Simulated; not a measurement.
# F2H6SW: reaction (ligand exchange), part 3 of 4

Aim: the minimum-energy path and barrier of the reaction (ligand exchange). The ends are relaxed first, then joined by a nudged elastic band. Meant to form: W1–S8, H10–F2; to break: W1–F2, H10–S8. The start is a guess near the saddle point, from which both ends are pulled out.

RKS r2SCANh/def2-SVP. The steps go on from the part before.

## 8. Relaxing end B

It starts where the restrained run ended.

File input.yaml:

```yaml
crystal:
  periodic: [false, false, false]
  atoms:
    - { symbol: W, position_ang: [-0.075033, 0.190701, -0.115454] }
    - { symbol: F, position_ang: [-0.001595, 0.210367, 2.931273] }
    - { symbol: H, position_ang: [1.391664, -0.584791, -0.081356] }
    - { symbol: H, position_ang: [-0.555124, 1.555309, 0.755681] }
    - { symbol: F, position_ang: [-1.491867, -0.14767, -1.276306] }
    - { symbol: H, position_ang: [0.02264, -1.244325, 0.754116] }
    - { symbol: H, position_ang: [0.837668, 0.335762, -1.497551] }
    - { symbol: S, position_ang: [1.65592, 1.738289, 0.540949] }
    - { symbol: H, position_ang: [2.838854, 1.163802, 0.205875] }
    - { symbol: H, position_ang: [0.706473, 0.786955, 2.764274] }
basis:
  gaussian: { orbitals: def2-SVP }
hamiltonian:
  xc: r2scanh
relax:
  f_tol: 0.03
  max_steps: 50
output:
  orbitals: {}
```

On the command line:

```console
$ dft run input.yaml --threads 4 --pin off --max-ram 5120MiB --backend cpu --events-out ev --progress --plain --runs-dir out
```

The program printed:

```text
Warning: RAYON_NUM_THREADS=4 ignored (pool sized by the plan → 4); use --threads N
The last accepted step is kept in <dir> (removed where the run ends without a failure and the disk answers)
Engine: dft, x86_64-unknown-linux-gnu
Functional definition: r2SCANh
  parameter a = 0.1
  parameter k0 = 0.174
  parameter k1 = 0.065
  parameter a1 = 4.9479
  exchange = (1 - a)*r2scan_x(k0 = k0, k1 = k1, a1 = a1) + a*exact_x
  correlation = r2scan_c
1136 factors; integrals over basis functions are off by at most 3.9e-4 eV
mean field evaluation 1: about -18179.3098 eV, gradient 3.9e1 eV
mean field evaluation 2: about -18172.9372 eV, gradient 7.4e1 eV
mean field evaluation 4: about -18181.7191 eV, gradient 4.9e0 eV
mean field evaluation 8: about -18181.8003 eV, gradient 6.1e-1 eV
mean field evaluation 16: about -18181.8011 eV, gradient 1.3e-4 eV
mean field -18181.80108981 eV, -668.1688659831 hartree, gradient 2.2e-5 eV, S^2 0.000000; 0 other end points of the search recorded, 0 dependent functions left out
the calculation of the forces begins
reference -18181.80110944 eV, -668.1688667045 hartree; 27, 27 occupied and 81, 81 virtual orbitals, 1136 factors
relax step   1: F+E_penalty+E_count = -18181.80108981 eV  Δ(F+E_penalty+E_count) = +0.000e0 eV  max|allowed force component| = 2.192e-1 eV/Å  Δτ_max = 0.0000 Å  (30 SCF iters, accepted)
these checks for a lower state are left out or cut short: starts, cluster_reference, orbital_swaps, neighbouring_geometries, increment
1136 factors; integrals over basis functions are off by at most 3.6e-4 eV
mean field -18181.81361932 eV, -668.1693264343 hartree, gradient 2.1e-5 eV, S^2 0.000000; 0 other end points of the search recorded, 0 dependent functions left out
the calculation of the forces begins
reference -18181.81363905 eV, -668.1693271590 hartree; 27, 27 occupied and 81, 81 virtual orbitals, 1136 factors
relax step   2: F+E_penalty+E_count = -18181.81361932 eV  Δ(F+E_penalty+E_count) = -1.253e-2 eV  max|allowed force component| = 2.837e-1 eV/Å  Δτ_max = 0.1938 Å  (32 SCF iters, accepted)
these checks for a lower state are left out or cut short: starts, cluster_reference, orbital_swaps, neighbouring_geometries, increment
1136 factors; integrals over basis functions are off by at most 3.6e-4 eV
mean field evaluation 32: about -18181.8217 eV, gradient 9.9e-6 eV
mean field -18181.82169454 eV, -668.1696231930 hartree, gradient 1.0e-5 eV, S^2 0.000000; 0 other end points of the search recorded, 0 dependent functions left out
the calculation of the forces begins
reference -18181.82171427 eV, -668.1696239179 hartree; 27, 27 occupied and 81, 81 virtual orbitals, 1136 factors
relax step   3: F+E_penalty+E_count = -18181.82169454 eV  Δ(F+E_penalty+E_count) = -8.075e-3 eV  max|allowed force component| = 7.460e-1 eV/Å  Δτ_max = 0.0947 Å  (33 SCF iters, accepted)
these checks for a lower state are left out or cut short: starts, cluster_reference, orbital_swaps, neighbouring_geometries, increment
1136 factors; integrals over basis functions are off by at most 3.7e-4 eV
mean field -18181.83425243 eV, -668.1700846870 hartree, gradient 2.2e-5 eV, S^2 0.000000; 0 other end points of the search recorded, 0 dependent functions left out
the calculation of the forces begins
reference -18181.83427216 eV, -668.1700854121 hartree; 27, 27 occupied and 81, 81 virtual orbitals, 1136 factors
relax step   4: F+E_penalty+E_count = -18181.83425243 eV  Δ(F+E_penalty+E_count) = -1.256e-2 eV  max|allowed force component| = 5.728e-1 eV/Å  Δτ_max = 0.0944 Å  (32 SCF iters, accepted)
these checks for a lower state are left out or cut short: starts, cluster_reference, orbital_swaps, neighbouring_geometries, increment
1136 factors; integrals over basis functions are off by at most 3.5e-4 eV
mean field -18181.85204263 eV, -668.1707384647 hartree, gradient 9.2e-6 eV, S^2 0.000000; 0 other end points of the search recorded, 0 dependent functions left out
the calculation of the forces begins
reference -18181.85206232 eV, -668.1707391884 hartree; 27, 27 occupied and 81, 81 virtual orbitals, 1136 factors
relax step   5: F+E_penalty+E_count = -18181.85204263 eV  Δ(F+E_penalty+E_count) = -1.779e-2 eV  max|allowed force component| = 5.122e-1 eV/Å  Δτ_max = 0.0904 Å  (33 SCF iters, accepted)
these checks for a lower state are left out or cut short: starts, cluster_reference, orbital_swaps, neighbouring_geometries, increment
1136 factors; integrals over basis functions are off by at most 4.0e-4 eV
mean field -18181.88886733 eV, -668.1720917476 hartree, gradient 1.8e-5 eV, S^2 0.000000; 0 other end points of the search recorded, 0 dependent functions left out
the calculation of the forces begins
reference -18181.88888684 eV, -668.1720924645 hartree; 27, 27 occupied and 81, 81 virtual orbitals, 1136 factors
relax step   6: F+E_penalty+E_count = -18181.88886733 eV  Δ(F+E_penalty+E_count) = -3.682e-2 eV  max|allowed force component| = 3.064e-1 eV/Å  Δτ_max = 0.1957 Å  (34 SCF iters, accepted)
these checks for a lower state are left out or cut short: starts, cluster_reference, orbital_swaps, neighbouring_geometries, increment
1136 factors; integrals over basis functions are off by at most 5.9e-4 eV
mean field -18181.93705565 eV, -668.1738626356 hartree, gradient 3.3e-5 eV, S^2 0.000000; 0 other end points of the search recorded, 0 dependent functions left out
the calculation of the forces begins
reference -18181.93707489 eV, -668.1738633427 hartree; 27, 27 occupied and 81, 81 virtual orbitals, 1136 factors
relax step   7: F+E_penalty+E_count = -18181.93705565 eV  Δ(F+E_penalty+E_count) = -4.819e-2 eV  max|allowed force component| = 3.368e-1 eV/Å  Δτ_max = 0.1600 Å  (34 SCF iters, accepted)
these checks for a lower state are left out or cut short: starts, cluster_reference, orbital_swaps, neighbouring_geometries, increment
1136 factors; integrals over basis functions are off by at most 7.5e-4 eV
mean field evaluation 64: about -18181.9127 eV, gradient 9.0e-2 eV
mean field -18181.93860768 eV, -668.1739196716 hartree, gradient 2.5e-5 eV, S^2 0.000000; 0 other end points of the search recorded, 0 dependent functions left out
the calculation of the forces begins
reference -18181.93862649 eV, -668.1739203629 hartree; 27, 27 occupied and 81, 81 virtual orbitals, 1136 factors
relax step   8: F+E_penalty+E_count = -18181.93860768 eV  Δ(F+E_penalty+E_count) = -1.552e-3 eV  max|allowed force component| = 8.744e-1 eV/Å  Δτ_max = 0.1948 Å  (38 SCF iters, accepted)
these checks for a lower state are left out or cut short: starts, cluster_reference, orbital_swaps, neighbouring_geometries, increment
1136 factors; integrals over basis functions are off by at most 6.4e-4 eV
mean field -18181.96104303 eV, -668.1747441557 hartree, gradient 2.5e-5 eV, S^2 0.000000; 0 other end points of the search recorded, 0 dependent functions left out
the calculation of the forces begins
reference -18181.96106196 eV, -668.1747448510 hartree; 27, 27 occupied and 81, 81 virtual orbitals, 1136 factors
relax step   9: F+E_penalty+E_count = -18181.96104303 eV  Δ(F+E_penalty+E_count) = -2.244e-2 eV  max|allowed force component| = 5.636e-1 eV/Å  Δτ_max = 0.1405 Å  (36 SCF iters, accepted)
these checks for a lower state are left out or cut short: starts, cluster_reference, orbital_swaps, neighbouring_geometries, increment
1136 factors; integrals over basis functions are off by at most 6.0e-4 eV
mean field -18181.95621058 eV, -668.1745665663 hartree, gradient 1.1e-5 eV, S^2 0.000000; 0 other end points of the search recorded, 0 dependent functions left out
the calculation of the forces begins
reference -18181.95622946 eV, -668.1745672600 hartree; 27, 27 occupied and 81, 81 virtual orbitals, 1136 factors
relax step  10: F+E_penalty+E_count = -18181.95621058 eV  Δ(F+E_penalty+E_count) = +4.832e-3 eV  max|allowed force component| = 8.397e-1 eV/Å  Δτ_max = 0.2000 Å  (37 SCF iters, rejected (line search))
these checks for a lower state are left out or cut short: starts, cluster_reference, orbital_swaps, neighbouring_geometries, increment
1136 factors; integrals over basis functions are off by at most 6.5e-4 eV
mean field -18181.99177188 eV, -668.1758734198 hartree, gradient 2.0e-5 eV, S^2 0.000000; 0 other end points of the search recorded, 0 dependent functions left out
the calculation of the forces begins
reference -18181.99179082 eV, -668.1758741161 hartree; 27, 27 occupied and 81, 81 virtual orbitals, 1136 factors
relax step  11: F+E_penalty+E_count = -18181.99177188 eV  Δ(F+E_penalty+E_count) = -3.073e-2 eV  max|allowed force component| = 1.668e-1 eV/Å  Δτ_max = 0.0953 Å  (33 SCF iters, accepted)
these checks for a lower state are left out or cut short: starts, cluster_reference, orbital_swaps, neighbouring_geometries, increment
1136 factors; integrals over basis functions are off by at most 5.7e-4 eV
mean field evaluation 96: about -18181.9857 eV, gradient 2.7e-4 eV
mean field -18181.98567001 eV, -668.1756491803 hartree, gradient 2.1e-5 eV, S^2 0.000000; 0 other end points of the search recorded, 0 dependent functions left out
the calculation of the forces begins
reference -18181.98568880 eV, -668.1756498709 hartree; 27, 27 occupied and 81, 81 virtual orbitals, 1136 factors
relax step  12: F+E_penalty+E_count = -18181.98567001 eV  Δ(F+E_penalty+E_count) = +6.102e-3 eV  max|allowed force component| = 3.117e-1 eV/Å  Δτ_max = 0.0876 Å  (31 SCF iters, rejected (line search))
these checks for a lower state are left out or cut short: starts, cluster_reference, orbital_swaps, neighbouring_geometries, increment
1136 factors; integrals over basis functions are off by at most 6.4e-4 eV
mean field -18181.99844979 eV, -668.1761188285 hartree, gradient 1.0e-5 eV, S^2 0.000000; 0 other end points of the search recorded, 0 dependent functions left out
the calculation of the forces begins
reference -18181.99846867 eV, -668.1761195224 hartree; 27, 27 occupied and 81, 81 virtual orbitals, 1136 factors
relax step  13: F+E_penalty+E_count = -18181.99844979 eV  Δ(F+E_penalty+E_count) = -6.678e-3 eV  max|allowed force component| = 3.085e-2 eV/Å  Δτ_max = 0.0438 Å  (32 SCF iters, accepted)
these checks for a lower state are left out or cut short: starts, cluster_reference, orbital_swaps, neighbouring_geometries, increment
1136 factors; integrals over basis functions are off by at most 6.4e-4 eV
mean field -18181.99858766 eV, -668.1761238952 hartree, gradient 1.5e-5 eV, S^2 0.000000; 0 other end points of the search recorded, 0 dependent functions left out
the calculation of the forces begins
reference -18181.99860654 eV, -668.1761245889 hartree; 27, 27 occupied and 81, 81 virtual orbitals, 1136 factors
relax step  14: F+E_penalty+E_count = -18181.99858766 eV  Δ(F+E_penalty+E_count) = -1.379e-4 eV  max|allowed force component| = 2.464e-2 eV/Å  Δτ_max = 0.0171 Å  (33 SCF iters, accepted)
1136 factors; integrals over basis functions are off by at most 6.4e-4 eV
mean field evaluation 128: about -18181.9986 eV, gradient 1.5e-3 eV
mean field -18181.99858766 eV, -668.1761238952 hartree, gradient 1.5e-5 eV, S^2 0.000000; 1 other end points of the search recorded, 0 dependent functions left out
the calculation of the forces begins
reference -18181.99860654 eV, -668.1761245889 hartree; 27, 27 occupied and 81, 81 virtual orbitals, 1136 factors
Total energy: -18181.99860654 eV, -668.1761245889 hartree
Atom 0 at    -0.149440     0.172109     0.058481 Å, force     0.012339    -0.007224    -0.012517 eV/Å
Atom 1 at     0.347212     0.097183     2.388311 Å, force    -0.003444     0.004399     0.000995 eV/Å
Atom 2 at     1.275942    -0.660268     0.308518 Å, force    -0.005848    -0.000533    -0.005107 eV/Å
Atom 3 at    -0.715376     1.537197     0.877335 Å, force     0.012401     0.009455    -0.002925 eV/Å
Atom 4 at    -1.321976    -0.069286    -1.358519 Å, force    -0.011533    -0.002950     0.004969 eV/Å
Atom 5 at    -0.368656    -1.358370     0.734673 Å, force    -0.004573    -0.005925     0.000008 eV/Å
Atom 6 at     0.958240     0.292419    -1.165001 Å, force     0.008594     0.003392     0.012191 eV/Å
Atom 7 at     1.570082     1.871433     0.637761 Å, force    -0.024640     0.009799    -0.002264 eV/Å
Atom 8 at     2.738162     1.308523     0.260268 Å, force     0.007312    -0.002401     0.004083 eV/Å
Atom 9 at     0.995410     0.813459     2.239673 Å, force     0.009393    -0.008012     0.000566 eV/Å
Dipole moment:     0.103938    -0.035706     0.074706 e Å
```

Wall time 59 s (4 threads of Intel Xeon Platinum 8259CL at 2.50GHz (Skylake/Cascade Lake), shared host); peak memory 0.34 GiB.

Step by step:

| step | energy from step 1 (eV) | largest force component (eV/Å) |
| --- | --- | --- |
| 1 | 0.0000 | 0.2192 |
| 2 | -0.0125 | 0.2837 |
| 3 | -0.0206 | 0.7460 |
| 4 | -0.0332 | 0.5728 |
| 5 | -0.0510 | 0.5122 |
| 6 | -0.0878 | 0.3064 |
| 7 | -0.1360 | 0.3368 |
| 8 | -0.1375 | 0.8744 |
| 9 | -0.1600 | 0.5636 |
| 10x | -0.1551 | 0.8397 |
| 11 | -0.1907 | 0.1668 |
| 12x | -0.1846 | 0.3117 |
| 13 | -0.1974 | 0.0308 |
| 14 | -0.1975 | 0.0246 |

Step 1 is the start. 2 steps were tried and not accepted (10, 12; marked x where the table lists them).

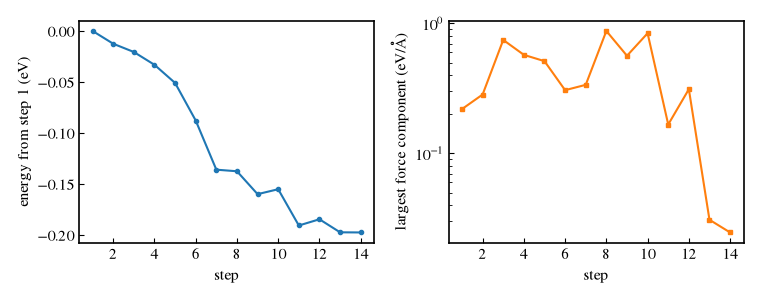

How energy and force went from step to step.

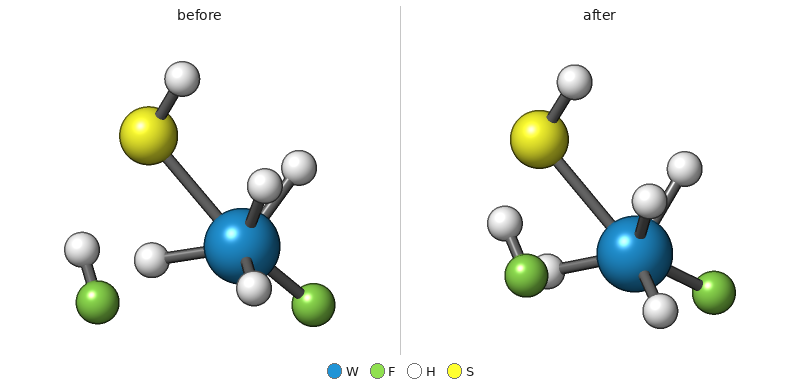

Before and after, at one scale.

After: Bond lengths: W1–F2 2.383 Å, W1–H3 1.669 Å, W1–H4 1.689 Å, W1–F5 1.855 Å, W1–H6 1.688 Å, W1–H7 1.655 Å, W1–S8 2.486 Å, S8–H9 1.350 Å, F2–H10 0.977 Å. Angles (14 of 23 angles, heavy atoms first): F2–W1–F5 151.0°, F2–W1–S8 69.5°, F5–W1–S8 134.8°, W1–F2–H10 88.1°, F2–W1–H3 70.1°, F2–W1–H4 67.8°, F2–W1–H6 66.8°, F2–W1–H7 125.8°, H3–W1–F5 126.1°, H3–W1–S8 73.5°, H4–W1–F5 105.3°, H4–W1–S8 64.3°, F5–W1–H6 96.1°, F5–W1–H7 82.4°.

Pairs that crossed the distance rule for bonds on the way: came closer W1–F2.

(Continued in part 4 of 4.)
